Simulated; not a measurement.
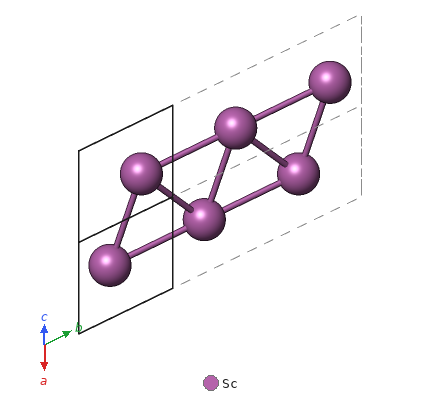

Sc (P6_3/mmc, No. 194): the geometry relaxed at fixed volume with DFT HSE06, scalar-relativistic, plane waves, PAW.

```
Sc
1.0
     3.34430    0.00000    0.00000
    -1.67215    2.89625    0.00000
     0.00000    0.00000    5.18631
Sc
2
Direct
  0.33333 0.66667 0.75000
  0.66667 0.33333 0.25000
```

What will a dark-field STEM-like image along [101] show? Simulated incoherent Z contrast: every atom adds Z^1.6 spread by a probe of 0.55 Å full width; channelling and multiple scattering are left out. The probe carries 25 % of its weight in a tail 2.5 times as wide. The display is stretched by a gamma of 0.65; percentages refer to the linear signal. The speckle of an amorphous layer was added.

The columns repeat on a centred rectangular net of 2.81 × 5.79 Å (plane group c2mm). All columns are alike (Sc). The shortest distance between visible columns is 0.97 Å in projection. Along the beam the structure repeats every 6.17 Å (by the cell; the image doesn't show it).

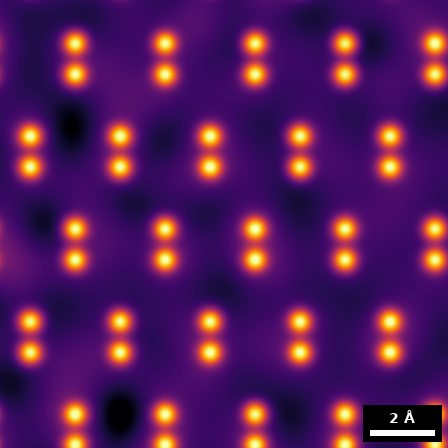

The simulated image.

The HSE06 fixed-volume relaxation behind this (2 atoms in its input) needed 69 s on 4 threads (processor not recorded). The program was a development build.
